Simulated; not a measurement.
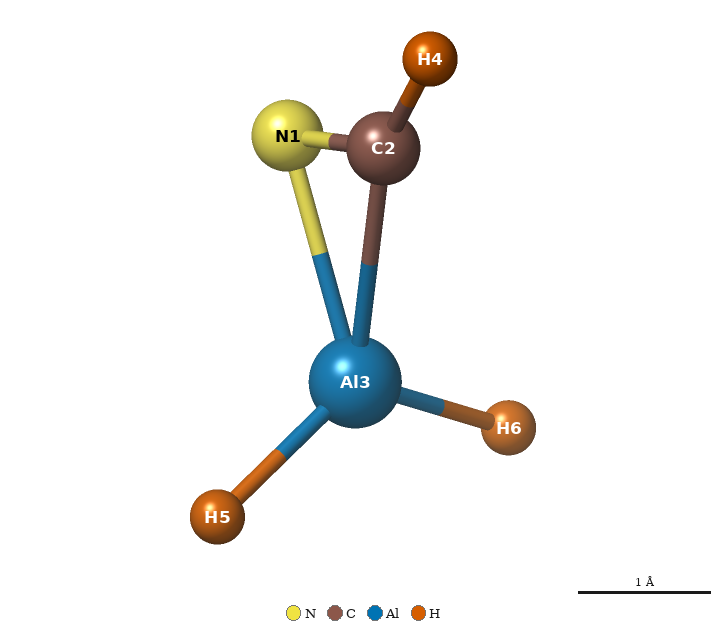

Charge 0, doublet. The geometry was computed by an optimisation with PBE0-D4/def2-TZVP. No frequency run is at hand to confirm it as a minimum.

Give the bond lengths.

```json
{"bond": "N1–C2", "length (Å)": "1.219"}
{"bond": "N1–Al3", "length (Å)": "1.942"}
{"bond": "C2–Al3", "length (Å)": "2.075"}
{"bond": "C2–H4", "length (Å)": "1.095"}
{"bond": "Al3–H5", "length (Å)": "1.577"}
{"bond": "Al3–H6", "length (Å)": "1.577"}
```

The PBE0-D4/def2-TZVP run behind this (6 atoms in its input) took 16 s of wall time on 2 threads of Arm Neoverse V2. The host was shared, and the program was a development build.
